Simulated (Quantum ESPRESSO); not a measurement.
# Bands of SbSeBr along high-symmetry lines

A single layer of SbSeBr with a hexagonal cell, 3.4 Å from its lowest to its highest nuclei, with a = 4.080 Å in the plane. The plot shows bands computed with PBE in Quantum ESPRESSO (a plane-wave cutoff of 1415 eV). Dots are the computed points. Zero is the top of the valence band.

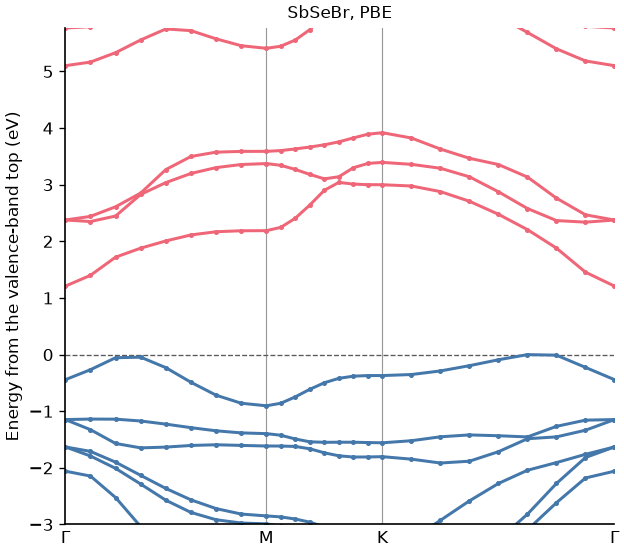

On the lines shown, the highest filled state is between Γ and K (about 37 % of the way from Γ), the lowest empty one at Γ. That makes an indirect gap of 1.21 eV. Vertical transitions start at 1.65 eV, at Γ. The uppermost valence band stands alone and spans 0.9 eV. PBE as a rule gives too small a gap, so the measured one is probably larger. Spin–orbit coupling is left out.

Measured cost of this study's runs, whether or not they are used above (Quantum ESPRESSO's pw.x, PBE, SbSeBr, 3 atoms, cutoff 104 Ry), all on 4 MPI ranks of Arm Neoverse V2, shared host:

| run | k-mesh | wall time |
| --- | --- | --- |
| SCF | 9×9×1 | 60 s |
| bands at fixed density | – | 31 s |

Each time is that of one step. Some steps read the files of earlier runs, which need not all be listed here.

[This study's Quantum ESPRESSO runs used version 7.5.]
